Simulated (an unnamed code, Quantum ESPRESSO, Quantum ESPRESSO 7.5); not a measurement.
**Ballistic transmission: vacuum gap of 4.0 Å between two Al(100) faces**

Aim: the zero-bias transmission with pwcond for this junction: vacuum gap of 4.0 Å between two Al(100) faces.

Calculated with Quantum ESPRESSO 7.5; plane-wave DFT, PBE, GBRV ultrasoft pseudopotentials (cross-check by the unnamed code with PAW datasets).

### Step 1. The starting structure

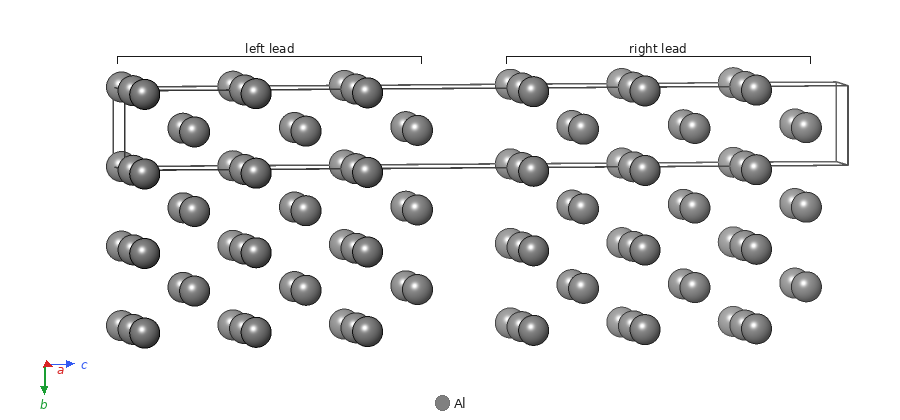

The starting structure, seen from the side, with the c axis across the page (aluminium grey). 2×3×1 cells are drawn. Some periodic images of atoms are drawn too.

The cell holds 12 atoms: 12 Al. Cell: a = 2.857 Å, b = 2.857 Å, c = 26.220 Å, α = 90.0°, β = 90.0°, γ = 90.0°. It derives from Al. Regions: left lead, 6 atoms (6 Al); right lead, 6 atoms (6 Al). The structure is stacked along c, and the current runs across the ab planes.

### Step 2. Ground state

One periodic cell holds a stretch of lead, the junction and more lead; the atoms stay as built.

The input, scf.in:

```
&control
  prefix = 'scf'
  outdir = './out'
  pseudo_dir = './pseudo'
  calculation = 'scf'
  tprnfor = .true.
/
&system
  ibrav = 0
  nat = 12
  ntyp = 1
  ecutwfc = 40
  ecutrho = 200
  occupations = 'smearing'
  smearing = 'mv'
  degauss = 0.01
/
&electrons
  conv_thr = 1e-07
  mixing_beta = 0.25
  electron_maxstep = 120
  mixing_mode = 'local-TF'
/
ATOMIC_SPECIES
  Al  26.9815  al_pbe_v1.uspp.F.UPF
CELL_PARAMETERS angstrom
  2.85671139599365 0.00000000000000 0.00000000000000
  0.00000000000000 2.85671139599365 0.00000000000000
  0.00000000000000 0.00000000000000 26.22000000000000
ATOMIC_POSITIONS crystal
  Al  0.000000000000 0.000000000000 0.000000000000
  Al  0.500000000000 0.500000000000 0.077040427155
  Al  0.000000000000 0.000000000000 0.154080854310
  Al  0.500000000000 0.500000000000 0.231121281465
  Al  0.000000000000 0.000000000000 0.308161708619
  Al  0.500000000000 0.500000000000 0.385202135774
  Al  0.000000000000 0.000000000000 0.537757437071
  Al  0.500000000000 0.500000000000 0.614797864226
  Al  0.000000000000 0.000000000000 0.691838291381
  Al  0.500000000000 0.500000000000 0.768878718535
  Al  0.000000000000 0.000000000000 0.845919145690
  Al  0.500000000000 0.500000000000 0.922959572845
K_POINTS automatic
  8 8 1 0 0 0
```

Launch:

```sh
$ OMP_NUM_THREADS=1 mpirun -n 2 pw.x -nk 2 -in scf.in > scf.out
```

Log:

```text
Program PWSCF v.7.5 starts
[citation notice left out]

     Parallel version (MPI & OpenMP), running on       2 processor cores
     Number of MPI processes:                 2
     Threads/MPI process:                     1

     MPI processes distributed on     1 nodes
[...]
Current dimensions of program PWSCF are:
     Max number of different atomic species (ntypx) = 10
     Max number of k-points (npk) =  40000
     Max angular momentum in pseudopotentials (lmaxx) =  4
     Message from routine setup:
     using ibrav=0 with symmetry is DISCOURAGED, use correct ibrav instead

     K-points division:     npool     =       2
     Subspace diagonalization in iterative solution of the eigenvalue problem:
     a serial algorithm will be used

     G-vector sticks info
     --------------------
     sticks:   dense  smooth     PW     G-vecs:    dense   smooth      PW
     Sum         465     373    121                68791    49355    8905

     Using Slab Decomposition

     bravais-lattice index     =            0
     lattice parameter (alat)  =       5.3984  a.u.
     unit-cell volume          =    1443.9828 (a.u.)^3
     number of atoms/cell      =           12
     number of atomic types    =            1
     number of electrons       =        36.00
     number of Kohn-Sham states=           22
     kinetic-energy cutoff     =      40.0000  Ry
     charge density cutoff     =     200.0000  Ry
     scf convergence threshold =      1.0E-07
     mixing beta               =       0.2500
     number of iterations used =            8  local-TF  mixing
     Exchange-correlation= SLA  PW   PBE  PBE
                           (   1   4   3   4   0   0   0)

     celldm(1)=   5.398402  celldm(2)=   0.000000  celldm(3)=   0.000000
     celldm(4)=   0.000000  celldm(5)=   0.000000  celldm(6)=   0.000000

     crystal axes: (cart. coord. in units of alat)
               a(1) = (   1.000000   0.000000   0.000000 )
               a(2) = (   0.000000   1.000000   0.000000 )
               a(3) = (   0.000000   0.000000   9.178386 )

     reciprocal axes: (cart. coord. in units 2 pi/alat)
               b(1) = (  1.000000  0.000000  0.000000 )
               b(2) = (  0.000000  1.000000  0.000000 )
               b(3) = (  0.000000  0.000000  0.108952 )

     PseudoPot. # 1 for Al read from file:
     ./pseudo/al_pbe_v1.uspp.F.UPF
     Pseudo is Ultrasoft + core correction, Zval =  3.0
     Generated by new atomic code, or converted to UPF format
     Using radial grid of  893 points,  3 beta functions with:
                l(1) =   0
                l(2) =   1
                l(3) =   2
     Q(r) pseudized with  8 coefficients,  rinner =    0.900   0.900   0.900
                                                       0.900   0.900

     atomic species   valence    mass     pseudopotential
     Al                3.00    26.98150     Al( 1.00)

      8 Sym. Ops. (no inversion) found

   Cartesian axes

     site n.     atom                  positions (alat units)
         1        Al     tau(   1) = (   0.0000000   0.0000000   0.0000000  )
         2        Al     tau(   2) = (   0.5000000   0.5000000   0.7071068  )
         3        Al     tau(   3) = (   0.0000000   0.0000000   1.4142136  )
         4        Al     tau(   4) = (   0.5000000   0.5000000   2.1213203  )
         5        Al     tau(   5) = (   0.0000000   0.0000000   2.8284271  )
         6        Al     tau(   6) = (   0.5000000   0.5000000   3.5355339  )
         7        Al     tau(   7) = (   0.0000000   0.0000000   4.9357454  )
         8        Al     tau(   8) = (   0.5000000   0.5000000   5.6428521  )
         9        Al     tau(   9) = (   0.0000000   0.0000000   6.3499589  )
        10        Al     tau(  10) = (   0.5000000   0.5000000   7.0570657  )
        11        Al     tau(  11) = (   0.0000000   0.0000000   7.7641725  )
        12        Al     tau(  12) = (   0.5000000   0.5000000   8.4712793  )

     number of k points=    15  Marzari-Vanderbilt smearing, width (Ry)=  0.0100
                       cart. coord. in units 2pi/alat
        k(    1) = (   0.0000000   0.0000000   0.0000000), wk =   0.0312500
        k(    2) = (   0.0000000   0.1250000   0.0000000), wk =   0.1250000
        k(    3) = (   0.0000000   0.2500000   0.0000000), wk =   0.1250000
        k(    4) = (   0.0000000   0.3750000   0.0000000), wk =   0.1250000
        k(    5) = (   0.0000000  -0.5000000   0.0000000), wk =   0.0625000
        k(    6) = (   0.1250000   0.1250000   0.0000000), wk =   0.1250000
        k(    7) = (   0.1250000   0.2500000   0.0000000), wk =   0.2500000
        k(    8) = (   0.1250000   0.3750000   0.0000000), wk =   0.2500000
        k(    9) = (   0.1250000  -0.5000000   0.0000000), wk =   0.1250000
        k(   10) = (   0.2500000   0.2500000   0.0000000), wk =   0.1250000
[...]
k(   15) = (  -0.5000000  -0.5000000   0.0000000), wk =   0.0312500

     Dense  grid:    68791 G-vectors     FFT dimensions: (  25,  25, 225)

     Smooth grid:    49355 G-vectors     FFT dimensions: (  24,  24, 200)

     Estimated max dynamical RAM per process >     117.11 MB

     Estimated total dynamical RAM >     217.43 MB

     Initial potential from superposition of free atoms

     starting charge      35.9704, renormalised to      36.0000
     Starting wfcs are   48 randomized atomic wfcs

     total cpu time spent up to now is        2.8 secs

     per-process dynamical memory:    68.9 Mb

     Self-consistent Calculation

     iteration #  1     ecut=    40.00 Ry     beta= 0.25
     Davidson diagonalization with overlap
     ethr =  1.00E-02,  avg # of iterations =  2.6

     total cpu time spent up to now is        7.6 secs

     total energy              =     -80.45268659 Ry
     estimated scf accuracy    <       0.87652320 Ry

     iteration #  2     ecut=    40.00 Ry     beta= 0.25
[...]
total energy              =     -80.39305155 Ry
     estimated scf accuracy    <       0.60344117 Ry

     iteration #  3     ecut=    40.00 Ry     beta= 0.25
[...]
total energy              =     -80.42083613 Ry
     estimated scf accuracy    <       0.00702293 Ry

     iteration #  4     ecut=    40.00 Ry     beta= 0.25
[...]
total energy              =     -80.42417036 Ry
     estimated scf accuracy    <       0.01438804 Ry

     iteration #  5     ecut=    40.00 Ry     beta= 0.25
[...]
negative rho (up, down):  1.349E-06 0.000E+00

[...]
total energy              =     -80.42352826 Ry
     estimated scf accuracy    <       0.01179886 Ry

     iteration #  6     ecut=    40.00 Ry     beta= 0.25
[...]
negative rho (up, down):  1.162E-05 0.000E+00

[...]
total energy              =     -80.42343469 Ry
     estimated scf accuracy    <       0.00365333 Ry

     iteration #  7     ecut=    40.00 Ry     beta= 0.25
[...]
negative rho (up, down):  6.194E-06 0.000E+00

[...]
total energy              =     -80.42370021 Ry
     estimated scf accuracy    <       0.00165889 Ry

     iteration #  8     ecut=    40.00 Ry     beta= 0.25
[...]
total energy              =     -80.42360049 Ry
     estimated scf accuracy    <       0.00087418 Ry

     iteration #  9     ecut=    40.00 Ry     beta= 0.25
[...]
total energy              =     -80.42372504 Ry
     estimated scf accuracy    <       0.00019291 Ry

     iteration # 10     ecut=    40.00 Ry     beta= 0.25
[...]
total energy              =     -80.42369158 Ry
     estimated scf accuracy    <       0.00111042 Ry

     iteration # 11     ecut=    40.00 Ry     beta= 0.25
[...]
total energy              =     -80.42365174 Ry
     estimated scf accuracy    <       0.00042240 Ry

     iteration # 12     ecut=    40.00 Ry     beta= 0.25
[...]
total energy              =     -80.42368491 Ry
     estimated scf accuracy    <       0.00002378 Ry

     iteration # 13     ecut=    40.00 Ry     beta= 0.25
[...]
total energy              =     -80.42368489 Ry
     estimated scf accuracy    <       0.00002517 Ry

     iteration # 14     ecut=    40.00 Ry     beta= 0.25
[...]
total energy              =     -80.42368442 Ry
     estimated scf accuracy    <       0.00001439 Ry

     iteration # 15     ecut=    40.00 Ry     beta= 0.25
[...]
total energy              =     -80.42368424 Ry
     estimated scf accuracy    <       0.00000398 Ry

     iteration # 16     ecut=    40.00 Ry     beta= 0.25
[...]
total energy              =     -80.42368452 Ry
     estimated scf accuracy    <       0.00000012 Ry

     iteration # 17     ecut=    40.00 Ry     beta= 0.25
[...]
total energy              =     -80.42368456 Ry
     estimated scf accuracy    <       0.00000021 Ry

     iteration # 18     ecut=    40.00 Ry     beta= 0.25
[...]
total energy              =     -80.42368455 Ry
     estimated scf accuracy    <       0.00000025 Ry

     iteration # 19     ecut=    40.00 Ry     beta= 0.25
[...]
End of self-consistent calculation

          k = 0.0000 0.0000 0.0000 (  6251 PWs)   bands (ev):

    -4.1034  -3.9043  -3.6074  -3.1825  -2.7050  -2.0254  -1.3251  -0.4019
     0.4108   1.6238   2.4721   4.2124   4.3156   6.7565   7.5087   9.8677
    10.3242  12.6315  12.6316  12.8040  12.8040  13.0616

          k = 0.0000 0.1250 0.0000 (  6217 PWs)   bands (ev):

    -3.8201  -3.6213  -3.3248  -2.9006  -2.4238  -1.7454  -1.0461  -0.1245
     0.6871   1.8974   2.7449   4.4776   4.5859   7.0143   7.7615   9.1478
     9.3370   9.5373   9.9441  10.1832  10.4166  10.6259

          k = 0.0000 0.2500 0.0000 (  6199 PWs)   bands (ev):

    -2.9730  -2.7750  -2.4799  -2.0577  -1.5833  -0.9083  -0.2121   0.7044
     1.5128   2.7143   3.5579   5.2703   5.3422   5.8232   5.9609   6.2484
     6.6465   7.0989   7.7382   7.8412   8.4155   8.6114

          k = 0.0000 0.3750 0.0000 (  6161 PWs)   bands (ev):

    -1.5707  -1.3743  -1.0815  -0.6629  -0.1924   0.4764   1.1672   2.0722
     2.8263   2.8576   3.0338   3.3023   3.7300   4.0853   4.1839   4.8075
     4.9432   5.5056   6.3618   6.6310   6.7130   7.2240

          k = 0.0000-0.5000 0.0000 (  6170 PWs)   bands (ev):

     0.3710   0.3710   0.5650   0.5650   0.8541   0.8541   1.2663   1.2663
     1.7298   1.7298   2.3992   2.3992   3.0925   3.0925   3.9801   3.9801
     4.7794   4.7794   5.9463   5.9463   6.8011   6.8011

          k = 0.1250 0.1250 0.0000 (  6205 PWs)   bands (ev):

    -3.5372  -3.3387  -3.0427  -2.6192  -2.1432  -1.4659  -0.7676   0.1523
     0.9629   2.1705   3.0172   4.7427   4.8554   7.2739   8.0206   8.8390
     9.0231   9.2990   9.6875  10.1315  10.2036  10.3300

[...]
the Fermi energy is     7.0246 ev

!    total energy              =     -80.42368449 Ry
     estimated scf accuracy    <       0.00000007 Ry
     smearing contrib. (-TS)   =      -0.00094947 Ry
     internal energy E=F+TS    =     -80.42273502 Ry

     The total energy is F=E-TS. E is the sum of the following terms:
     one-electron contribution =       9.01735607 Ry
     hartree contribution      =      12.32447428 Ry
     xc contribution           =     -51.31588570 Ry
     ewald contribution        =     -50.44867968 Ry

     convergence has been achieved in  19 iterations

     Forces acting on atoms (cartesian axes, Ry/au):

     atom    1 type  1   force =     0.00000000    0.00000000    0.00572033
     atom    2 type  1   force =     0.00000000    0.00000000   -0.00081294
     atom    3 type  1   force =     0.00000000    0.00000000   -0.00469170
     atom    4 type  1   force =     0.00000000    0.00000000    0.00556481
     atom    5 type  1   force =     0.00000000    0.00000000   -0.00573992
     atom    6 type  1   force =     0.00000000    0.00000000    0.00934530
     atom    7 type  1   force =     0.00000000    0.00000000   -0.00932221
     atom    8 type  1   force =     0.00000000    0.00000000    0.00569366
     atom    9 type  1   force =     0.00000000    0.00000000   -0.00554142
     atom   10 type  1   force =     0.00000000    0.00000000    0.00471531
     atom   11 type  1   force =     0.00000000    0.00000000    0.00076610
     atom   12 type  1   force =     0.00000000    0.00000000   -0.00569733

     Total force =     0.020297     Total SCF correction =     0.000451

[...]
=------------------------------------------------------------------------------=
   JOB DONE.
=------------------------------------------------------------------------------=
```

Wall time 31 min (2 MPI ranks of Arm Neoverse N1, shared host); peak memory 0.27 GiB.

Read from the output:

```
free energy  : -1094.2200 eV
Fermi energy : 7.025 eV
```

The run needed 19 iterations to bring the estimated error under 1e-07 Ry; the largest force on any atom, held or free, is 0.24 eV/Å.

[end of part 1 of 4]

[Logs are printed without paths, hosts, clocks, repeated set-up lines and the standing remarks that a program may print on its own settings, such as how far it seeks lower states.]

[Hosts, paths, dates, database ids (printed as entryN), source tags and the programs' standing remarks are cut or masked in the printed files.]

[Maps of the electrostatic potential energy from the unnamed code leave out the sawtooth potential of an applied field or a dipole correction, so their vacuum need not be flat; planar profiles and work functions include it.]
